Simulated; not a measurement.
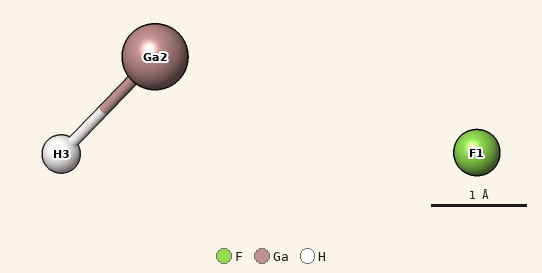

Figure 1. The structure as given in the input (ball-and-stick view, seen at a tilt; atoms are numbered from 1 in the order of the input). Sticks mark near contacts. Bond lengths as drawn: Ga–H 1.61 Å.

Single-point calculation, with input and output: GaHF

The run: single-point calculation of GaHF, multiplicity 2. Method and program: BCCD(T)/STO-3G, UHF.

A bond length was changed on purpose from its optimised value. The run did not end well.

**Log**
```
Functional definition: HF
  name "HF"
  exchange = exact_x
  correlation = 0
these checks for a lower state are left out or cut short: cluster_reference, increment
289 factors; integrals over basis functions are off by at most 2.5e-8 eV
mean field evaluation 1: about -54394.7802 eV, gradient 1.1e1 eV
mean field evaluation 2: about -54394.7923 eV, gradient 1.1e1 eV
mean field evaluation 4: about -54396.0929 eV, gradient 8.1e0 eV
mean field evaluation 8: about -54397.3654 eV, gradient 6.9e0 eV
mean field evaluation 16: about -54409.2086 eV, gradient 1.9e-2 eV
mean field evaluation 32: about -54394.4618 eV, gradient 9.8e0 eV
mean field evaluation 64: about -54409.3332 eV, gradient 1.4e-2 eV
mean field evaluation 96: about -54409.2156 eV, gradient 4.4e-3 eV
mean field evaluation 128: about -54409.2151 eV, gradient 6.6e-3 eV
mean field evaluation 160: about -54409.2102 eV, gradient 3.1e-2 eV
mean field evaluation 192: about -54409.3287 eV, gradient 1.3e-1 eV
mean field evaluation 224: about -54409.2084 eV, gradient 8.7e-2 eV
mean field evaluation 256: about -54409.2104 eV, gradient 3.1e-2 eV
mean field evaluation 288: about -54409.0740 eV, gradient 2.2e0 eV
mean field evaluation 320: about -54409.2102 eV, gradient 8.7e-8 eV
mean field evaluation 352: about -54396.0961 eV, gradient 8.0e0 eV
mean field -54409.33344907 eV, -1999.5061242825 hartree, gradient 2.9e-8 eV, S^2 1.756148; 23 other end points of the search recorded, 0 dependent functions left out
10 core orbitals not correlated: weight in the atoms' cores, before any rotation towards them, 0.999 or more for the frozen orbitals, at most 0.001 for the correlated occupied ones
reference -54409.33344907 eV, -1999.5061242825 hartree; 11, 10 occupied and 3, 4 virtual orbitals, 289 factors
second order -0.53369489 eV of doubles, -0.00000000 eV of singles
cycle   1  -0.73806248 eV  change   -2.0e-1 eV  update   5.1e-2
cycle   2  -0.89107177 eV  change   -1.5e-1 eV  update   2.4e-2
cycle   3  -0.89164273 eV  change   -5.7e-4 eV  update   5.8e-3
cycle   4  -0.89305504 eV  change   -1.4e-3 eV  update   4.4e-3
cycle   5  -0.89645386 eV  change   -3.4e-3 eV  update   3.8e-3
cycle   6  -0.89881639 eV  change   -2.4e-3 eV  update   3.4e-3
cycle   7  -0.90162624 eV  change   -2.8e-3 eV  update   3.0e-3
cycle   8  -0.90557152 eV  change   -3.9e-3 eV  update   2.8e-3
cycle   9  -0.90835983 eV  change   -2.8e-3 eV  update   2.5e-3
cycle  10  -0.91213182 eV  change   -3.8e-3 eV  update   2.2e-3
cycle  11  -0.91668271 eV  change   -4.6e-3 eV  update   1.8e-3
cycle  12  -0.92043462 eV  change   -3.8e-3 eV  update   1.4e-3
cycle  13  -0.92288318 eV  change   -2.4e-3 eV  update   1.1e-3
cycle  14  -0.92383546 eV  change   -9.5e-4 eV  update   8.6e-4
cycle  15  -0.92438698 eV  change   -5.5e-4 eV  update   7.0e-4
cycle  16  -0.92477154 eV  change   -3.8e-4 eV  update   5.8e-4
cycle  17  -0.92507994 eV  change   -3.1e-4 eV  update   5.1e-4
cycle  18  -0.92539320 eV  change   -3.1e-4 eV  update   4.6e-4
cycle  19  -0.92560062 eV  change   -2.1e-4 eV  update   4.2e-4
cycle  20  -0.92558480 eV  change    1.6e-5 eV  update   3.8e-4
cycle  21  -0.92548163 eV  change    1.0e-4 eV  update   3.4e-4
cycle  22  -0.92536443 eV  change    1.2e-4 eV  update   3.1e-4
cycle  23  -0.92529979 eV  change    6.5e-5 eV  update   2.8e-4
cycle  24  -0.92529853 eV  change    1.3e-6 eV  update   2.5e-4
cycle  25  -0.92530129 eV  change   -2.8e-6 eV  update   2.3e-4
cycle  26  -0.92539188 eV  change   -9.1e-5 eV  update   2.3e-4
cycle  27  -0.92564635 eV  change   -2.5e-4 eV  update   2.1e-4
cycle  28  -0.92575397 eV  change   -1.1e-4 eV  update   1.5e-4
cycle  29  -0.92592012 eV  change   -1.7e-4 eV  update   1.3e-4
cycle  30  -0.92601650 eV  change   -9.6e-5 eV  update   1.0e-4
cycle  31  -0.92607489 eV  change   -5.8e-5 eV  update   8.3e-5
cycle  32  -0.92611944 eV  change   -4.5e-5 eV  update   7.0e-5
cycle  33  -0.92616021 eV  change   -4.1e-5 eV  update   6.0e-5
cycle  34  -0.92619056 eV  change   -3.0e-5 eV  update   5.2e-5
cycle  35  -0.92619750 eV  change   -6.9e-6 eV  update   4.6e-5
cycle  36  -0.92619736 eV  change    1.3e-7 eV  update   3.8e-5
cycle  37  -0.92619205 eV  change    5.3e-6 eV  update   3.3e-5
cycle  38  -0.92618220 eV  change    9.9e-6 eV  update   2.9e-5
cycle  39  -0.92617597 eV  change    6.2e-6 eV  update   2.5e-5
cycle  40  -0.92617102 eV  change    4.9e-6 eV  update   2.2e-5
cycle  41  -0.92616602 eV  change    5.0e-6 eV  update   2.1e-5
cycle  42  -0.92616173 eV  change    4.3e-6 eV  update   2.0e-5
cycle  43  -0.92615954 eV  change    2.2e-6 eV  update   1.9e-5
cycle  44  -0.92615922 eV  change    3.2e-7 eV  update   1.8e-5
cycle  45  -0.92616124 eV  change   -2.0e-6 eV  update   1.8e-5
cycle  46  -0.92616281 eV  change   -1.6e-6 eV  update   1.7e-5
cycle  47  -0.92616429 eV  change   -1.5e-6 eV  update   1.7e-5
cycle  48  -0.92616623 eV  change   -1.9e-6 eV  update   1.7e-5
cycle  49  -0.92616769 eV  change   -1.5e-6 eV  update   1.6e-5
cycle  50  -0.92617128 eV  change   -3.6e-6 eV  update   1.6e-5
cycle  51  -0.92617682 eV  change   -5.5e-6 eV  update   1.5e-5
cycle  52  -0.92618168 eV  change   -4.9e-6 eV  update   1.5e-5
cycle  53  -0.92618403 eV  change   -2.4e-6 eV  update   1.4e-5
cycle  54  -0.92618462 eV  change   -5.9e-7 eV  update   1.4e-5
cycle  55  -0.92618365 eV  change    9.7e-7 eV  update   1.3e-5
cycle  56  -0.92618340 eV  change    2.5e-7 eV  update   1.3e-5
cycle  57  -0.92618382 eV  change   -4.2e-7 eV  update   1.3e-5
cycle  58  -0.92618466 eV  change   -8.3e-7 eV  update   1.2e-5
cycle  59  -0.92618488 eV  change   -2.2e-7 eV  update   1.2e-5
cycle  60  -0.92618375 eV  change    1.1e-6 eV  update   1.2e-5
cycle  61  -0.92618189 eV  change    1.9e-6 eV  update   1.2e-5
cycle  62  -0.92618049 eV  change    1.4e-6 eV  update   1.2e-5
cycle  63  -0.92618002 eV  change    4.6e-7 eV  update   1.1e-5
cycle  64  -0.92618029 eV  change   -2.6e-7 eV  update   1.1e-5
cycle  65  -0.92618109 eV  change   -8.0e-7 eV  update   1.1e-5
cycle  66  -0.92618014 eV  change    9.5e-7 eV  update   1.1e-5
cycle  67  -0.92617790 eV  change    2.2e-6 eV  update   1.0e-5
cycle  68  -0.92617499 eV  change    2.9e-6 eV  update   1.0e-5
cycle  69  -0.92617330 eV  change    1.7e-6 eV  update   9.7e-6
cycle  70  -0.92617282 eV  change    4.8e-7 eV  update   9.4e-6
cycle  71  -0.92617303 eV  change   -2.1e-7 eV  update   9.2e-6
cycle  72  -0.92617299 eV  change    4.3e-8 eV  update   9.0e-6
cycle  73  -0.92617235 eV  change    6.4e-7 eV  update   8.8e-6
cycle  74  -0.92617144 eV  change    9.1e-7 eV  update   8.6e-6
cycle  75  -0.92617077 eV  change    6.7e-7 eV  update   8.4e-6
cycle  76  -0.92617270 eV  change   -1.9e-6 eV  update   8.1e-6
cycle  77  -0.92617532 eV  change   -2.6e-6 eV  update   7.7e-6
cycle  78  -0.92617903 eV  change   -3.7e-6 eV  update   7.4e-6
cycle  79  -0.92618189 eV  change   -2.9e-6 eV  update   7.0e-6
cycle  80  -0.92618386 eV  change   -2.0e-6 eV  update   6.6e-6
cycle  81  -0.92618569 eV  change   -1.8e-6 eV  update   6.3e-6
cycle  82  -0.92618785 eV  change   -2.2e-6 eV  update   6.0e-6
cycle  83  -0.92618983 eV  change   -2.0e-6 eV  update   5.7e-6
cycle  84  -0.92619139 eV  change   -1.6e-6 eV  update   5.5e-6
cycle  85  -0.92619250 eV  change   -1.1e-6 eV  update   5.3e-6
cycle  86  -0.92619230 eV  change    2.0e-7 eV  update   5.1e-6
cycle  87  -0.92619186 eV  change    4.4e-7 eV  update   4.9e-6
cycle  88  -0.92619103 eV  change    8.3e-7 eV  update   4.7e-6
cycle  89  -0.92619037 eV  change    6.6e-7 eV  update   4.6e-6
cycle  90  -0.92618974 eV  change    6.3e-7 eV  update   4.5e-6
cycle  91  -0.92618888 eV  change    8.6e-7 eV  update   4.4e-6
cycle  92  -0.92618785 eV  change    1.0e-6 eV  update   4.2e-6
cycle  93  -0.92618676 eV  change    1.1e-6 eV  update   4.1e-6
cycle  94  -0.92618587 eV  change    8.9e-7 eV  update   4.0e-6
cycle  95  -0.92618518 eV  change    6.9e-7 eV  update   3.9e-6
cycle  96  -0.92618474 eV  change    4.4e-7 eV  update   3.8e-6
cycle  97  -0.92618455 eV  change    1.9e-7 eV  update   3.7e-6
cycle  98  -0.92618447 eV  change    8.0e-8 eV  update   3.7e-6
cycle  99  -0.92618449 eV  change   -2.3e-8 eV  update   3.6e-6
cycle 100  -0.92618459 eV  change   -9.8e-8 eV  update   3.5e-6
cycle 101  -0.92618474 eV  change   -1.5e-7 eV  update   3.4e-6
cycle 102  -0.92618484 eV  change   -9.7e-8 eV  update   3.4e-6
cycle 103  -0.92618487 eV  change   -3.7e-8 eV  update   3.3e-6
cycle 104  -0.92618493 eV  change   -5.5e-8 eV  update   3.1e-6
cycle 105  -0.92618503 eV  change   -1.0e-7 eV  update   3.1e-6
cycle 106  -0.92618531 eV  change   -2.9e-7 eV  update   3.0e-6
cycle 107  -0.92618549 eV  change   -1.8e-7 eV  update   2.9e-6
cycle 108  -0.92618566 eV  change   -1.7e-7 eV  update   2.8e-6
cycle 109  -0.92618574 eV  change   -8.5e-8 eV  update   2.8e-6
cycle 110  -0.92618584 eV  change   -9.8e-8 eV  update   2.7e-6
cycle 111  -0.92618608 eV  change   -2.4e-7 eV  update   2.6e-6
cycle 112  -0.92618647 eV  change   -3.9e-7 eV  update   2.6e-6
cycle 113  -0.92618696 eV  change   -4.9e-7 eV  update   2.5e-6
cycle 114  -0.92618727 eV  change   -3.1e-7 eV  update   2.4e-6
cycle 115  -0.92618742 eV  change   -1.5e-7 eV  update   2.4e-6
cycle 116  -0.92618734 eV  change    7.5e-8 eV  update   2.3e-6
cycle 117  -0.92618729 eV  change    4.7e-8 eV  update   2.2e-6
cycle 118  -0.92618728 eV  change    1.6e-8 eV  update   2.2e-6
cycle 119  -0.92618731 eV  change   -3.3e-8 eV  update   2.1e-6
cycle 120  -0.92618727 eV  change    4.2e-8 eV  update   2.0e-6
cycle 121  -0.92618707 eV  change    2.0e-7 eV  update   2.0e-6
cycle 122  -0.92618680 eV  change    2.7e-7 eV  update   1.9e-6
cycle 123  -0.92618655 eV  change    2.5e-7 eV  update   1.9e-6
cycle 124  -0.92618644 eV  change    1.1e-7 eV  update   1.9e-6
cycle 125  -0.92618644 eV  change    4.6e-9 eV  update   1.8e-6
cycle 126  -0.92618654 eV  change   -9.9e-8 eV  update   1.8e-6
cycle 127  -0.92618659 eV  change   -5.3e-8 eV  update   1.8e-6
cycle 128  -0.92618663 eV  change   -4.1e-8 eV  update   1.7e-6
cycle 129  -0.92618668 eV  change   -4.6e-8 eV  update   1.7e-6
cycle 130  -0.92618680 eV  change   -1.3e-7 eV  update   1.6e-6
cycle 131  -0.92618702 eV  change   -2.2e-7 eV  update   1.6e-6
cycle 132  -0.92618721 eV  change   -1.9e-7 eV  update   1.6e-6
cycle 133  -0.92618732 eV  change   -1.1e-7 eV  update   1.5e-6
cycle 134  -0.92618734 eV  change   -2.1e-8 eV  update   1.5e-6
cycle 135  -0.92618731 eV  change    3.5e-8 eV  update   1.5e-6
cycle 136  -0.92618726 eV  change    4.9e-8 eV  update   1.5e-6
cycle 137  -0.92618725 eV  change    5.8e-9 eV  update   1.4e-6
cycle 138  -0.92618722 eV  change    2.7e-8 eV  update   1.4e-6
cycle 139  -0.92618714 eV  change    8.6e-8 eV  update   1.4e-6
cycle 140  -0.92618698 eV  change    1.6e-7 eV  update   1.3e-6
cycle 141  -0.92618681 eV  change    1.7e-7 eV  update   1.3e-6
cycle 142  -0.92618670 eV  change    1.0e-7 eV  update   1.3e-6
cycle 143  -0.92618670 eV  change    4.2e-9 eV  update   1.3e-6
cycle 144  -0.92618676 eV  change   -6.3e-8 eV  update   1.2e-6
cycle 145  -0.92618688 eV  change   -1.2e-7 eV  update   1.2e-6
cycle 146  -0.92618700 eV  change   -1.2e-7 eV  update   1.2e-6
cycle 147  -0.92618709 eV  change   -9.0e-8 eV  update   1.2e-6
cycle 148  -0.92618722 eV  change   -1.3e-7 eV  update   1.1e-6
cycle 149  -0.92618741 eV  change   -1.9e-7 eV  update   1.1e-6
cycle 150  -0.92618763 eV  change   -2.1e-7 eV  update   1.1e-6
cycle 151  -0.92618780 eV  change   -1.7e-7 eV  update   1.0e-6
cycle 152  -0.92618788 eV  change   -8.2e-8 eV  update   1.0e-6
cycle 153  -0.92618787 eV  change    1.1e-8 eV  update   1.0e-6
cycle 154  -0.92618781 eV  change    6.2e-8 eV  update   1.0e-6
cycle 155  -0.92618771 eV  change    1.0e-7 eV  update   9.8e-7
cycle 156  -0.92618762 eV  change    8.4e-8 eV  update   9.6e-7
cycle 157  -0.92618755 eV  change    7.0e-8 eV  update   9.3e-7
cycle 158  -0.92618745 eV  change    9.9e-8 eV  update   9.1e-7
cycle 159  -0.92618732 eV  change    1.3e-7 eV  update   8.9e-7
cycle 160  -0.92618718 eV  change    1.4e-7 eV  update   8.7e-7
cycle 161  -0.92618707 eV  change    1.1e-7 eV  update   8.6e-7
cycle 162  -0.92618702 eV  change    4.4e-8 eV  update   8.5e-7
cycle 163  -0.92618705 eV  change   -2.4e-8 eV  update   8.4e-7
cycle 164  -0.92618710 eV  change   -5.8e-8 eV  update   8.2e-7
cycle 165  -0.92618719 eV  change   -8.4e-8 eV  update   8.1e-7
cycle 166  -0.92618726 eV  change   -7.6e-8 eV  update   8.0e-7
cycle 167  -0.92618733 eV  change   -6.9e-8 eV  update   7.8e-7
cycle 168  -0.92618742 eV  change   -8.4e-8 eV  update   7.7e-7
cycle 169  -0.92618752 eV  change   -1.0e-7 eV  update   7.6e-7
cycle 170  -0.92618763 eV  change   -1.1e-7 eV  update   7.5e-7
cycle 171  -0.92618774 eV  change   -1.1e-7 eV  update   7.4e-7
cycle 172  -0.92618780 eV  change   -6.7e-8 eV  update   7.3e-7
cycle 173  -0.92618783 eV  change   -2.5e-8 eV  update   7.2e-7
cycle 174  -0.92618782 eV  change    1.2e-8 eV  update   7.0e-7
cycle 175  -0.92618779 eV  change    3.1e-8 eV  update   6.9e-7
cycle 176  -0.92618775 eV  change    3.5e-8 eV  update   6.8e-7
cycle 177  -0.92618772 eV  change    3.1e-8 eV  update   6.8e-7
cycle 178  -0.92618768 eV  change    4.0e-8 eV  update   6.7e-7
cycle 179  -0.92618763 eV  change    5.0e-8 eV  update   6.6e-7
cycle 180  -0.92618757 eV  change    6.0e-8 eV  update   6.5e-7
cycle 181  -0.92618750 eV  change    6.8e-8 eV  update   6.4e-7
cycle 182  -0.92618745 eV  change    4.9e-8 eV  update   6.3e-7
cycle 183  -0.92618743 eV  change    2.7e-8 eV  update   6.2e-7
cycle 184  -0.92618743 eV  change   -4.7e-9 eV  update   6.0e-7
cycle 185  -0.92618745 eV  change   -2.1e-8 eV  update   5.9e-7
cycle 186  -0.92618748 eV  change   -2.6e-8 eV  update   5.8e-7
cycle 187  -0.92618749 eV  change   -1.5e-8 eV  update   5.8e-7
cycle 188  -0.92618751 eV  change   -1.2e-8 eV  update   5.7e-7
cycle 189  -0.92618752 eV  change   -1.2e-8 eV  update   5.6e-7
cycle 190  -0.92618754 eV  change   -2.3e-8 eV  update   5.5e-7
cycle 191  -0.92618758 eV  change   -3.8e-8 eV  update   5.4e-7
cycle 192  -0.92618762 eV  change   -4.3e-8 eV  update   5.4e-7
cycle 193  -0.92618766 eV  change   -4.3e-8 eV  update   5.3e-7
cycle 194  -0.92618769 eV  change   -2.3e-8 eV  update   5.2e-7
cycle 195  -0.92618770 eV  change   -1.4e-8 eV  update   5.1e-7
cycle 196  -0.92618771 eV  change   -1.4e-8 eV  update   5.0e-7
cycle 197  -0.92618774 eV  change   -2.5e-8 eV  update   5.0e-7
cycle 198  -0.92618777 eV  change   -3.2e-8 eV  update   4.9e-7
cycle 199  -0.92618780 eV  change   -2.8e-8 eV  update   4.8e-7
cycle 200  -0.92618781 eV  change   -9.2e-9 eV  update   4.8e-7
cycle 201  -0.92618780 eV  change    8.4e-9 eV  update   4.8e-7
cycle 202  -0.92618778 eV  change    2.2e-8 eV  update   4.7e-7
cycle 203  -0.92618775 eV  change    2.9e-8 eV  update   4.7e-7
cycle 204  -0.92618773 eV  change    2.0e-8 eV  update   4.6e-7
cycle 205  -0.92618771 eV  change    1.5e-8 eV  update   4.5e-7
cycle 206  -0.92618770 eV  change    1.8e-8 eV  update   4.5e-7
cycle 207  -0.92618767 eV  change    2.7e-8 eV  update   4.4e-7
cycle 208  -0.92618764 eV  change    3.0e-8 eV  update   4.4e-7
cycle 209  -0.92618761 eV  change    2.4e-8 eV  update   4.3e-7
cycle 210  -0.92618761 eV  change    6.4e-9 eV  update   4.3e-7
cycle 211  -0.92618762 eV  change   -1.1e-8 eV  update   4.2e-7
cycle 212  -0.92618765 eV  change   -2.8e-8 eV  update   4.2e-7
cycle 213  -0.92618769 eV  change   -4.0e-8 eV  update   4.2e-7
cycle 214  -0.92618772 eV  change   -3.2e-8 eV  update   4.1e-7
cycle 215  -0.92618775 eV  change   -2.8e-8 eV  update   4.0e-7
cycle 216  -0.92618778 eV  change   -3.0e-8 eV  update   3.9e-7
cycle 217  -0.92618781 eV  change   -3.5e-8 eV  update   3.9e-7
cycle 218  -0.92618784 eV  change   -3.2e-8 eV  update   3.8e-7
cycle 219  -0.92618787 eV  change   -2.3e-8 eV  update   3.8e-7
cycle 220  -0.92618787 eV  change   -5.5e-9 eV  update   3.7e-7
cycle 221  -0.92618786 eV  change    1.1e-8 eV  update   3.7e-7
cycle 222  -0.92618784 eV  change    2.5e-8 eV  update   3.7e-7
cycle 223  -0.92618781 eV  change    3.0e-8 eV  update   3.6e-7
cycle 224  -0.92618779 eV  change    1.9e-8 eV  update   3.5e-7
cycle 225  -0.92618777 eV  change    1.4e-8 eV  update   3.5e-7
cycle 226  -0.92618776 eV  change    1.7e-8 eV  update   3.4e-7
cycle 227  -0.92618774 eV  change    2.1e-8 eV  update   3.4e-7
cycle 228  -0.92618772 eV  change    1.7e-8 eV  update   3.3e-7
cycle 229  -0.92618771 eV  change    8.0e-9 eV  update   3.3e-7
cycle 230  -0.92618772 eV  change   -5.8e-9 eV  update   3.3e-7
cycle 231  -0.92618774 eV  change   -1.9e-8 eV  update   3.2e-7
cycle 232  -0.92618776 eV  change   -2.8e-8 eV  update   3.2e-7
cycle 233  -0.92618779 eV  change   -2.9e-8 eV  update   3.1e-7
cycle 234  -0.92618781 eV  change   -1.7e-8 eV  update   3.1e-7
cycle 235  -0.92618783 eV  change   -1.5e-8 eV  update   3.1e-7
cycle 236  -0.92618784 eV  change   -1.7e-8 eV  update   3.0e-7
cycle 237  -0.92618786 eV  change   -2.1e-8 eV  update   3.0e-7
cycle 238  -0.92618788 eV  change   -1.6e-8 eV  update   2.9e-7
cycle 239  -0.92618789 eV  change   -6.5e-9 eV  update   2.9e-7
cycle 240  -0.92618788 eV  change    6.3e-9 eV  update   2.9e-7
cycle 241  -0.92618786 eV  change    1.6e-8 eV  update   2.9e-7
cycle 242  -0.92618784 eV  change    1.9e-8 eV  update   2.8e-7
cycle 243  -0.92618783 eV  change    1.5e-8 eV  update   2.8e-7
cycle 244  -0.92618782 eV  change    6.6e-9 eV  update   2.8e-7
cycle 245  -0.92618782 eV  change    6.2e-9 eV  update   2.7e-7
cycle 246  -0.92618781 eV  change    1.2e-8 eV  update   2.7e-7
cycle 247  -0.92618779 eV  change    1.6e-8 eV  update   2.6e-7
cycle 248  -0.92618778 eV  change    1.2e-8 eV  update   2.6e-7
cycle 249  -0.92618778 eV  change    1.7e-9 eV  update   2.6e-7
cycle 250  -0.92618778 eV  change   -9.9e-9 eV  update   2.5e-7
cycle 251  -0.92618780 eV  change   -1.7e-8 eV  update   2.5e-7
cycle 252  -0.92618782 eV  change   -1.6e-8 eV  update   2.5e-7
cycle 253  -0.92618783 eV  change   -1.2e-8 eV  update   2.5e-7
cycle 254  -0.92618784 eV  change   -6.1e-9 eV  update   2.4e-7
cycle 255  -0.92618784 eV  change   -7.6e-9 eV  update   2.4e-7
cycle 256  -0.92618786 eV  change   -1.6e-8 eV  update   2.4e-7
cycle 257  -0.92618788 eV  change   -2.1e-8 eV  update   2.3e-7
cycle 258  -0.92618790 eV  change   -1.8e-8 eV  update   2.3e-7
cycle 259  -0.92618791 eV  change   -8.2e-9 eV  update   2.3e-7
cycle 260  -0.92618791 eV  change   7.7e-10 eV  update   2.2e-7
cycle 261  -0.92618790 eV  change    4.8e-9 eV  update   2.2e-7
cycle 262  -0.92618790 eV  change    3.5e-9 eV  update   2.2e-7
cycle 263  -0.92618790 eV  change   5.6e-10 eV  update   2.2e-7
cycle 264  -0.92618790 eV  change  -6.0e-10 eV  update   2.2e-7
cycle 265  -0.92618790 eV  change    1.8e-9 eV  update   2.1e-7
cycle 266  -0.92618788 eV  change    1.1e-8 eV  update   2.1e-7
cycle 267  -0.92618787 eV  change    1.6e-8 eV  update   2.1e-7
cycle 268  -0.92618785 eV  change    1.5e-8 eV  update   2.1e-7
cycle 269  -0.92618785 eV  change    8.4e-9 eV  update   2.0e-7
cycle 270  -0.92618784 eV  change    2.4e-9 eV  update   2.0e-7
cycle 271  -0.92618784 eV  change  -6.2e-10 eV  update   2.0e-7
cycle 272  -0.92618784 eV  change  -9.3e-10 eV  update   2.0e-7
cycle 273  -0.92618784 eV  change   1.1e-10 eV  update   2.0e-7
cycle 274  -0.92618785 eV  change   -1.3e-9 eV  update   2.0e-7
cycle 275  -0.92618785 eV  change   -5.0e-9 eV  update   1.9e-7
cycle 276  -0.92618787 eV  change   -1.5e-8 eV  update   1.9e-7
cycle 277  -0.92618789 eV  change   -1.9e-8 eV  update   1.9e-7
cycle 278  -0.92618790 eV  change   -1.9e-8 eV  update   1.9e-7
cycle 279  -0.92618792 eV  change   -1.4e-8 eV  update   1.8e-7
cycle 280  -0.92618793 eV  change   -8.6e-9 eV  update   1.8e-7
cycle 281  -0.92618793 eV  change   -6.0e-9 eV  update   1.8e-7
cycle 282  -0.92618794 eV  change   -4.0e-9 eV  update   1.8e-7
cycle 283  -0.92618794 eV  change   -4.1e-9 eV  update   1.8e-7
cycle 284  -0.92618794 eV  change  -8.4e-10 eV  update   1.7e-7
cycle 285  -0.92618794 eV  change    2.6e-9 eV  update   1.7e-7
cycle 286  -0.92618793 eV  change    1.1e-8 eV  update   1.7e-7
cycle 287  -0.92618791 eV  change    1.4e-8 eV  update   1.7e-7
cycle 288  -0.92618790 eV  change    1.3e-8 eV  update   1.6e-7
cycle 289  -0.92618789 eV  change    1.2e-8 eV  update   1.6e-7
cycle 290  -0.92618788 eV  change    7.6e-9 eV  update   1.6e-7
cycle 291  -0.92618788 eV  change    5.1e-9 eV  update   1.6e-7
cycle 292  -0.92618788 eV  change    1.7e-9 eV  update   1.6e-7
cycle 293  -0.92618788 eV  change   1.2e-10 eV  update   1.5e-7
cycle 294  -0.92618788 eV  change   -2.5e-9 eV  update   1.5e-7
cycle 295  -0.92618788 eV  change   -4.4e-9 eV  update   1.5e-7
cycle 296  -0.92618789 eV  change   -8.5e-9 eV  update   1.5e-7
cycle 297  -0.92618790 eV  change   -1.1e-8 eV  update   1.5e-7
cycle 298  -0.92618791 eV  change   -1.1e-8 eV  update   1.5e-7
cycle 299  -0.92618792 eV  change   -1.2e-8 eV  update   1.4e-7
Error: not converged in 300 cycles: update norm 1.430e-7, energy change -9.661e-9 eV, smallest ratio of the change in the update to the step in singles and doubles: 6.2e-3
```

This output came from the following input.

**The input**
```yaml
crystal:
  periodic: [false, false, false]
  atoms:
    - {symbol: F, position_ang: [-2.796377, 0.433000, -1.503687]}
    - {symbol: Ga, position_ang: [0.292400, 0.469800, 0.214100]}
    - {symbol: H, position_ang: [0.948600, -0.985900, 0.417400]}
basis:
  gaussian: {orbitals: STO-3G}
magnetization: {spin_polarized: true, initial_magnetization: 1}
correlation: {method: bccd_t, frozen_orbitals: {F: 1, Ga: 9, H: 0}}
accuracy: high
scf: {omitted_lower_state_checks: [cluster_reference, increment]}
```

Launched with:
```bash
dft run in.yaml --threads 1 --pin off --max-ram 2610MiB --events-out events.jsonl --progress --plain --runs-dir runs
```

**Outcome**

| quantity | value |
| --- | --- |
| outcome | not converged |
| hardware | 1 thread of Arm Neoverse N1, 24 GiB of memory available, shared host |
| wall time | 9.6 s |
| peak memory | 0.082 GiB |

The run did not converge: “not converged in 300 cycles: update norm 1.430e-7, energy change -9.661e-9 eV, smallest ratio of the change in the update to the step in singles and doubles: 6.2e-3” Its last values are not results.
